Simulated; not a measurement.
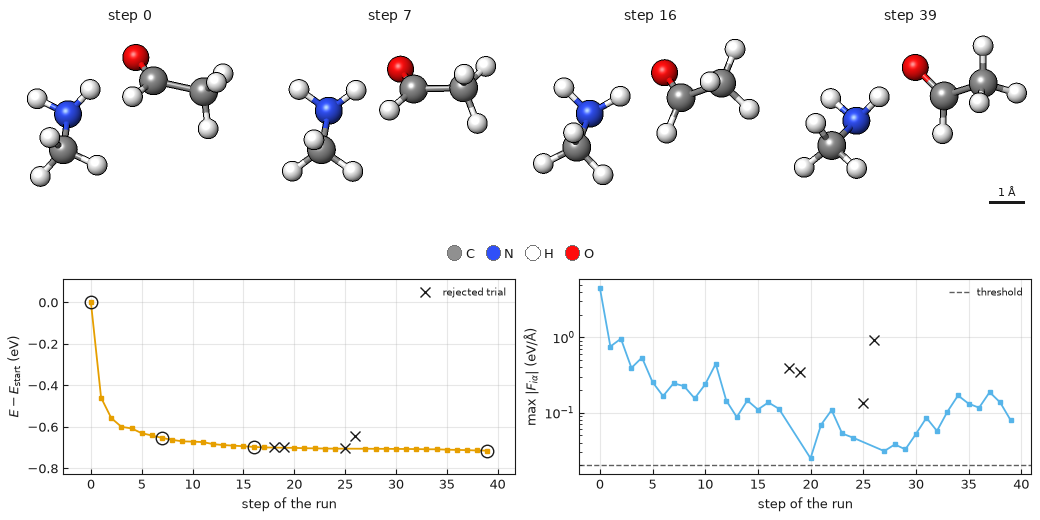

Frames of a relaxation of C₃H₉NO, marked on the history of the run. Style: ball-and-stick. Shown at a tilt.

The run prepares the start of a later molecular dynamics calculation, from a guessed geometry.

Level of theory: RKS LDA/STO-3G. (no spin polarisation; force threshold 0.02 eV/Å; at most 40 steps)

What happens along the run?

Answer. The relaxation stopped without meeting its thresholds, so the last structure isn't shown to be converged. It used up its limit of 40 steps. Over 35 accepted moves (39 points after the start) the energy falls by 0.714 eV. Largest force component: 4.6 eV/Å at the start, 0.079 eV/Å at the end. The line search rejected the trial steps at points 18, 19, 25, 26 of the run, counted from 0. An H atom moves most after the best rigid fit: 2.24 Å. By element the largest moves are H 2.24 Å, C 0.87 Å, O 0.42 Å, N 0.34 Å. Some distances before and after: H–N 1.016 → 1.086 Å, C–O 1.197 → 1.262 Å, H–N 1.015 → 1.065 Å, C–N 1.451 → 1.497 Å. Bond angles that change, for instance: C–N–H 110.0° → 104.0°, C–N–H 110.0° → 104.8°, H–N–H 107.3° → 102.8°. The run took about 60 core-seconds on a shared host. From step 0 to 7: O and H atoms move most (0.66 Å), energy −0.653 eV. From step 7 to 16: an H atom moves most (1.09 Å), energy −0.043 eV. From step 16 to 39: an H atom moves most (0.71 Å), energy −0.018 eV.

| step | E − E(0), eV | largest force component, eV/Å | note |
| --- | --- | --- | --- |
| 0 | 0.0000 | 4.5769 |  |
| 1 | -0.4588 | 0.7573 |  |
| 2 | -0.5571 | 0.9612 |  |
| 3 | -0.5993 | 0.3938 |  |
| 4 | -0.6071 | 0.5402 |  |
| 5 | -0.6301 | 0.2557 |  |
| 6 | -0.6412 | 0.1665 |  |
| 7 | -0.6529 | 0.2464 |  |
| 8 | -0.6623 | 0.2252 |  |
| 9 | -0.6694 | 0.1550 |  |
| 10 | -0.6707 | 0.2384 |  |
| 12 | -0.6825 | 0.1453 |  |
| 13 | -0.6872 | 0.0876 |  |
| 15 | -0.6929 | 0.1105 |  |
| 16 | -0.6963 | 0.1371 |  |
| 18 | -0.6948 | 0.3967 | rejected |
| 19 | -0.6948 | 0.3454 | rejected |
| 21 | -0.7024 | 0.0693 |  |
| 22 | -0.7031 | 0.1085 |  |
| 24 | -0.7046 | 0.0469 |  |
| 25 | -0.7037 | 0.1367 | rejected |
| 27 | -0.7050 | 0.0310 |  |
| 28 | -0.7054 | 0.0380 |  |
| 30 | -0.7059 | 0.0522 |  |
| 31 | -0.7062 | 0.0858 |  |
| 33 | -0.7075 | 0.1038 |  |
| 34 | -0.7077 | 0.1698 |  |
| 36 | -0.7106 | 0.1167 |  |
| 37 | -0.7117 | 0.1877 |  |
| 39 | -0.7141 | 0.0795 |  |

Limits of the set-up: the start holds two separate molecules, 2.2 Å apart at their closest, whose relative position is a soft coordinate and is computed without a dispersion correction; STO-3G is a minimal basis, so the numbers are rough.
